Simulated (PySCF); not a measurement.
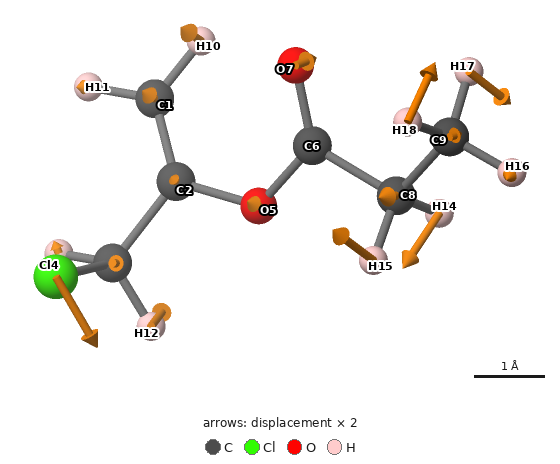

This is a relaxation of C6H9ClO2. The starting structure is drawn; orange arrows show the displacements, 2 times their true length. The two geometries are superimposed by the best rigid fit.

A ball-and-stick model, seen at a tilt.

The start comes from GFN2-xTB.

Method: PySCF, PBE0-D3(BJ)/def2-SVP geometry optimisation, gas phase. 

What did the optimiser do to the structure, and how much energy did it gain?

Answer. After 12 geometry steps the energy has fallen by 1.92 kcal/mol. Largest force component: 0.83 eV/Å at the start, 0.016 eV/Å at the end. The Cl atom moves most after the best rigid fit: 0.63 Å. Largest moves by element: Cl 0.63 Å, H 0.57 Å, O 0.25 Å, C 0.23 Å. Some distances before and after: C–H 1.075 → 1.091 Å, C–H 1.087 → 1.099 Å, C–O 1.385 → 1.373 Å, C–C 1.324 → 1.336 Å. Among the angles between lasting bonds that change: H–C–H 107.4° → 104.9°, C–C–Cl 109.4° → 111.4°. The run took about 3 core-minutes on a shared host.
